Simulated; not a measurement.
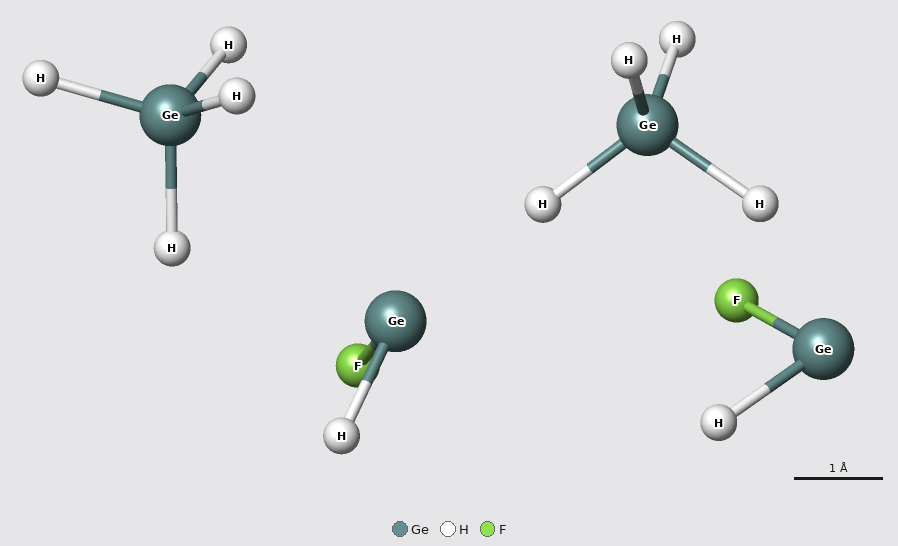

Two geometries of Ge2H5F, drawn at one scale. One is the start of a relaxation, the other its converged end. The picture is a ball-and-stick view, seen from a free direction.

Computed with an electronic-structure code, RKS B3LYP/def2-SVP. Settings: no spin polarisation; force threshold 0.03 eV/Å; at most 50 steps.

Which of the two is the end point?

Answer. The right one is the relaxed one. The run was meant to prepare an end point of a later path (reaction) calculation, from a guessed geometry; whether the relaxed structure still is that end point isn't judged here. The largest move after the best rigid fit is that of an H atom, 1.73 Å. By element the largest moves are H 1.73 Å, F 1.12 Å, Ge 0.40 Å. Near-neighbour distances that change, for instance: Ge–H 2.745 → 2.116 Å, Ge–Ge 3.603 → 3.365 Å, Ge–H 1.550 → 1.578 Å, F–Ge 1.767 → 1.786 Å. Among the angles between lasting bonds that change: H–Ge–H 109.9° → 106.0°, H–Ge–H 108.8° → 105.6°, H–Ge–H 110.1° → 112.5°. Over 20 accepted moves (21 points after the start) the energy falls by 0.126 eV. The largest force component goes from 0.12 to 0.019 eV/Å. The line search rejected the trial step at point 17 of the run, counted from 0. The forces were under the threshold at step 8 (counted from 0), but the run went on from there.

Limits of the set-up: the start holds two separate molecules, 2.7 Å apart at their closest, whose relative position is a soft coordinate and is computed without a dispersion correction.

Time and hardware: the B3LYP/def2-SVP relaxation behind this (8 atoms in its input) took 50 s (wall time) on 2 threads of Arm Neoverse V2, with a peak memory of 0.23 GiB. Command: `dft run input.yaml --threads 2 --pin off --max-ram 3072MiB --backend cpu --events-out ev --progress --plain --runs-dir out`. The host was shared, so the time is rough. The program was a development build.
